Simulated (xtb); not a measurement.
# CH10Ge2SSi (SMILES [CH3][GeH2][S][GeH2][SiH3]): GFN2-xTB (GBSA thf, surface grid tight)

We compute a structure relaxation of CH10Ge2SSi. 

Program for the calculation: xtb 6.7.1 later snapshot.

1 further run of the same task is left out (set aside as unsound or not needed).

## (1) The molecule

The species is CH10Ge2SSi (15 atoms), meant as a singlet with charge 0. SMILES: `[CH3][GeH2][S][GeH2][SiH3]`. The shape was relaxed beforehand at GFN2-xTB. This is one conformer, not always the lowest. The run starts from this shape.

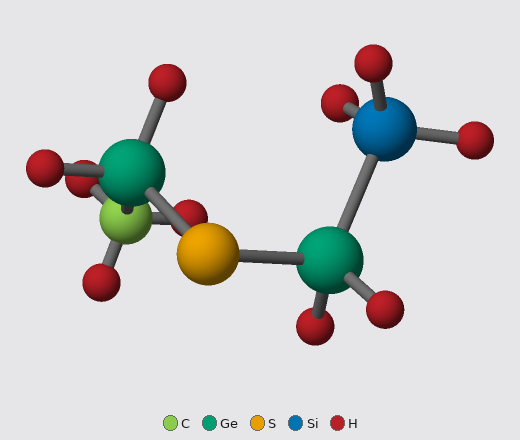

Viewed from a chosen angle; carbon green, germanium teal, sulfur amber, silicon blue, hydrogen red.

## (2) A geometry optimisation at GFN2-xTB (GBSA thf, surface grid tight)

.CHRG

```
0
```

.UHF

```
0
```

xtb.inp

```
$gbsa
   gbsagrid=tight
$end
```

mol.xyz

```xyz
15
start
C     -0.98099     0.03870     2.04382
Ge     0.91528     0.36587     1.60487
S      1.79282    -1.24958     0.37962
Ge     0.34326    -1.28801    -1.31893
Si    -0.16721     0.79776    -2.29560
H     -1.09035    -0.92289     2.54001
H     -1.59162     0.02907     1.14288
H     -1.35552     0.81320     2.70659
H      1.78172     0.42482     2.83892
H      1.06746     1.69749     0.89002
H      1.00466    -2.31121    -2.22528
H     -0.86990    -2.06960    -0.81399
H      1.03635     1.62240    -2.39264
H     -0.72266     0.55820    -3.62492
H     -1.16329     1.49380    -1.47539
```

On the command line:

```bash
$ xtb mol.xyz --gbsa thf --gfn 2 -I xtb.inp --opt > out.txt
```

Standard output:

```text
* xtb version 6.7.1
[...]
      * Solvation model:               GBSA
        Solvent                        thf
[...]
        Solvent mass                       7.2106E+01 g/mol
[...]
          :  # basis functions                  54          :
[...]
          :  # electrons                        32          :
[...]
          :  Hamiltonian                  GFN2-xTB          :
[...]
          :  net charge                          0          :
          :  unpaired electrons                  0          :
[...]
   *** convergence criteria satisfied after 16 iterations ***
[...]
   *** GEOMETRY OPTIMIZATION CONVERGED AFTER 8 ITERATIONS ***
[...]
   *** convergence criteria satisfied after 3 iterations ***
[...]
         ::                     SUMMARY                     ::
         :::::::::::::::::::::::::::::::::::::::::::::::::::::
         :: total energy             -16.130811140806 Eh    ::
         :: w/o Gsasa/hb/shift       -16.120670003746 Eh    ::
         :: gradient norm              0.000726343286 Eh/a0 ::
         :: HOMO-LUMO gap              3.947295670576 eV    ::
         ::.................................................::
         :: SCC energy               -16.250038781327 Eh    ::
         :: -> isotropic ES            0.021089983548 Eh    ::
         :: -> anisotropic ES         -0.001837769665 Eh    ::
         :: -> anisotropic XC          0.007651328229 Eh    ::
         :: -> dispersion             -0.012791211422 Eh    ::
         :: -> Gsolv                  -0.013797337239 Eh    ::
         ::    -> Gelec               -0.003656200180 Eh    ::
         ::    -> Gsasa               -0.012196323544 Eh    ::
         ::    -> Ghb                 -0.001344178573 Eh    ::
         ::    -> Gshift               0.003399365057 Eh    ::
[...]
        16        2.0000           -0.3724309             -10.1344 (HOMO)
        17                         -0.2273704              -6.1871 (LUMO)
[...]
     #   Z          covCN         q      C6AA      α(0)
     1   6          3.661    -0.160    23.917     7.017
     2  32          3.670     0.185   168.176    23.291
     3  16          1.774    -0.399   158.632    21.200
     4  32          3.700     0.136   169.097    23.349
     5  14          3.683     0.437    98.833    19.046
     6   1          0.925     0.073     2.048     2.238
     7   1          0.925     0.064     2.156     2.296
     8   1          0.925     0.073     2.058     2.243
     9   1          0.935    -0.030     3.632     2.980
    10   1          0.934    -0.029     3.611     2.971
    11   1          0.930    -0.085     5.074     3.522
    12   1          0.928    -0.078     4.856     3.446
    13   1          0.918    -0.061     4.386     3.276
    14   1          0.919    -0.071     4.653     3.374
[...]
     #   Z sym  total        # sym  WBO       # sym  WBO       # sym  WBO
 ---------------------------------------------------------------------------
     1   6      3.991 --     8      0.963     6      0.959     7      0.958
                             2      0.917
     2  32      3.614 --     1      0.917     3      0.916     9      0.831
                            10      0.823
     3  16      2.145 --     2      0.916     4      0.910
     4  32      3.483 --     3      0.910    11      0.851    12      0.842
                             5      0.695
     5  14      3.549 --    14      0.886    15      0.879    13      0.879
                             4      0.695
     6   1      0.995 --     1      0.959
     7   1      0.996 --     1      0.958
     8   1      0.995 --     1      0.963
     9   1      0.997 --     2      0.831
[...]
molecular dipole:
                 x           y           z       tot (Debye)
 q only:       -1.414       1.541      -0.535
   full:       -1.438       1.225      -0.404       4.910
molecular quadrupole (traceless):
[...]
          | TOTAL ENERGY              -16.130811140806 Eh   |
          | GRADIENT NORM               0.000726343286 Eh/α |
          | HOMO-LUMO GAP               3.947295670576 eV   |
           -------------------------------------------------
[...]
```

Standard error:

```text
normal termination of xtb
```

It also wrote xtbopt.xyz:

```text
15
 energy: -16.130811140806 gnorm: 0.000726343286 xtb: 6.7.1
C           -0.99083622220699        0.04684010662508        2.07949298604681
Ge           0.90326932041933        0.36342806429193        1.62546281638775
S            1.77440100163730       -1.25636433449802        0.38336430598735
Ge           0.34373464902491       -1.27469488284747       -1.33813860026637
Si          -0.17574571927653        0.80961948200608       -2.32709969682058
H           -1.09581995766307       -0.90550866293628        2.59541129374453
H           -1.60343046120768        0.01934666816424        1.17984920984565
H           -1.35751384745929        0.83695910156469        2.72847122991678
H            1.79410019950500        0.39640420437821        2.84660519936671
H            1.08443914922038        1.68989951613464        0.90935968393408
H            1.03563804015636       -2.29704396015192       -2.24024361748372
H           -0.85257687414167       -2.10487328167613       -0.84947294409960
H            1.03700018019503        1.62292687150913       -2.42539048460216
H           -0.72245846521758        0.54781480435991       -3.65700355088078
H           -1.17419099298546        1.50526630307574       -1.51068783107633
```

Wall time 0.2 s (1 thread of Arm Neoverse N1, shared host).

The path in brief:

| step | energy from the first frame kept (eV) |
| --- | --- |
| 0 | 0.0000 |
| 1 | -0.0026 |
| 2 | -0.0045 |
| 3 | -0.0048 |
| 4 | -0.0051 |
| 5 | -0.0052 |
| 6 | -0.0056 |
| 7 | -0.0057 |

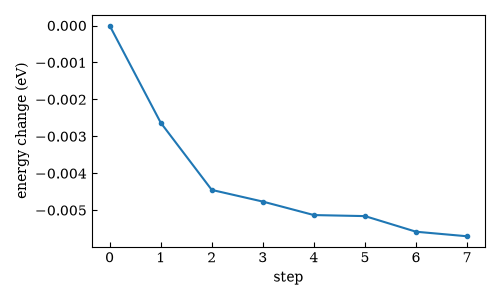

Energy along the run.

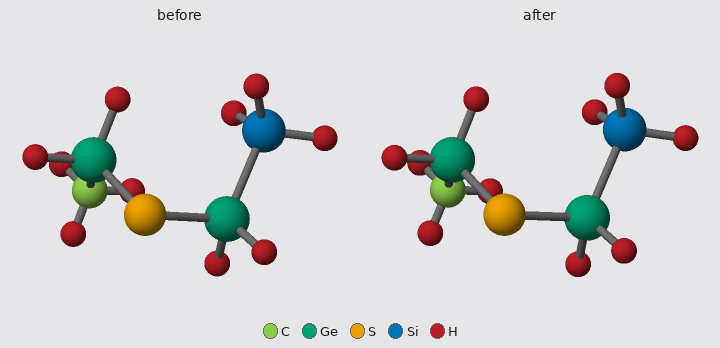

Before and after, at one scale.

After the run. Bond lengths: C1–Ge2 1.973 Å, Ge2–S3 2.219 Å, S3–Ge4 2.238 Å, Ge4–Si5 2.365 Å, C1–H6 1.088 Å, C1–H7 1.089 Å, C1–H8 1.086 Å, Ge2–H9 1.512 Å, Ge2–H10 1.518 Å, Ge4–H11 1.529 Å, Ge4–H12 1.536 Å, Si5–H13 1.464 Å, Si5–H14 1.462 Å, Si5–H15 1.465 Å. Some angles: C1–Ge2–S3 112.9°, Ge2–S3–Ge4 100.7°, S3–Ge4–Si5 117.1°, C1–Ge2–H9 112.5°, C1–Ge2–H10 111.3°, S3–Ge2–H9 103.7°, S3–Ge2–H10 109.1°, Ge2–C1–H6 110.0°, Ge2–C1–H7 110.7°, Ge2–C1–H8 110.2°.

## (3) Outcome

Level: GFN2-xTB (GBSA thf, surface grid tight).

| quantity | value |
| --- | --- |
| total energy at the end | -16.13081 Eh |
| dipole moment | 4.91 D |
| HOMO energy | -10.13 eV |
| LUMO energy | -6.19 eV |
| HOMO–LUMO gap | 3.95 eV |
| dispersion energy | -33.58 kJ/mol |
| solvent term in the energy | -36.2 kJ/mol |
| mean polarisability (D4 model) | 123.5 bohr³ |

At the final geometry: Bond lengths: C1–Ge2 1.973 Å, Ge2–S3 2.219 Å, S3–Ge4 2.238 Å, Ge4–Si5 2.365 Å, C1–H6 1.088 Å, C1–H7 1.089 Å, C1–H8 1.086 Å, Ge2–H9 1.512 Å, Ge2–H10 1.518 Å, Ge4–H11 1.529 Å, Ge4–H12 1.536 Å, Si5–H13 1.464 Å, Si5–H14 1.462 Å, Si5–H15 1.465 Å. Some angles: C1–Ge2–S3 112.9°, Ge2–S3–Ge4 100.7°, S3–Ge4–Si5 117.1°, C1–Ge2–H9 112.5°, C1–Ge2–H10 111.3°, S3–Ge2–H9 103.7°, S3–Ge2–H10 109.1°, Ge2–C1–H6 110.0°, Ge2–C1–H7 110.7°, Ge2–C1–H8 110.2°. The optimisation took 8 steps and changed the energy by -0.006 eV.
